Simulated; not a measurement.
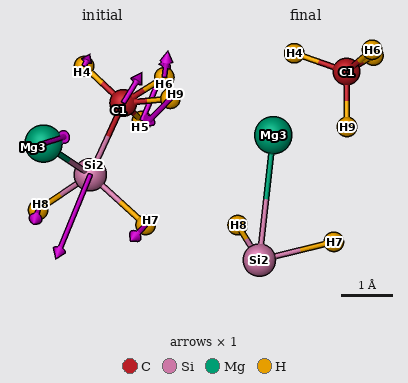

The structure of CH$_{6}$MgSi before (left) and after (right) a relaxation, at one scale. The purple arrows give the displacements, at their true length.

Style: ball-and-stick. Shown from a free direction.

Computed with RKS PBE-D4/def2-SVP.

Input file:
```yaml
crystal:
  periodic: [false, false, false]
  atoms:
    - {symbol: C, position_ang: [-0.671529, 0.919057, -0.900060]}
    - {symbol: Si, position_ang: [0.567195, -0.374598, -0.284470]}
    - {symbol: Mg, position_ang: [0.318379, -1.111406, 2.184140]}
    - {symbol: H, position_ang: [-1.696683, 0.551553, -0.814308]}
    - {symbol: H, position_ang: [-0.486705, 1.164712, -1.948249]}
    - {symbol: H, position_ang: [-0.597013, 1.840648, -0.318285]}
    - {symbol: H, position_ang: [1.942108, 0.168223, -0.535137]}
    - {symbol: H, position_ang: [0.468613, -1.558550, -1.199030]}
    - {symbol: H, position_ang: [-0.188062, 1.762953, -0.478517]}
basis:
  gaussian: {orbitals: def2-SVP}
hamiltonian: {xc: pbe, dispersion: d4}
relax: {f_tol: 0.03, max_steps: 250}
```

Launched with:
```bash
dft run in.yaml --threads 2 --pin off --events-out ev --progress --plain --max-ram 4352MiB
```

Q: What changed between the two?

A: Si2 moves most after the best rigid fit: 2.11 Å. Largest moves by element: Si 2.11 Å, H 1.43 Å, Mg 1.15 Å, C 0.77 Å. Near-neighbour distances that change, for instance: C1–Si2 1.894 → 4.748 Å, H6–H9 0.446 → 1.818 Å, C1–Mg3 3.823 → 3.241 Å, Si2–H7 1.499 → 1.575 Å. Bonds break: C1–Si2 (1.89 → 4.75 Å), H6–H9 (0.45 → 1.82 Å). Bond angles that change, for instance: H6–C1–H9 23.9° → 110.3°, Mg3–Si2–H7 110.5° → 72.2°, H4–C1–H9 131.7° → 110.0°. Over 36 accepted moves (39 points after the start) the energy falls by 1008.1 kJ/mol. Largest force component: 39 eV/Å at the start, 0.014 eV/Å at the end. The line search rejected the trial steps at points 20, 30, 33 of the run, counted from 0. The forces were under the threshold at step 21 (counted from 0), but the run went on from there.

Time and hardware: the run behind this (9 atoms in its input) needed 59 s of wall time on 2 threads of Arm Neoverse V1. The host was shared with other jobs. The program was a development build.
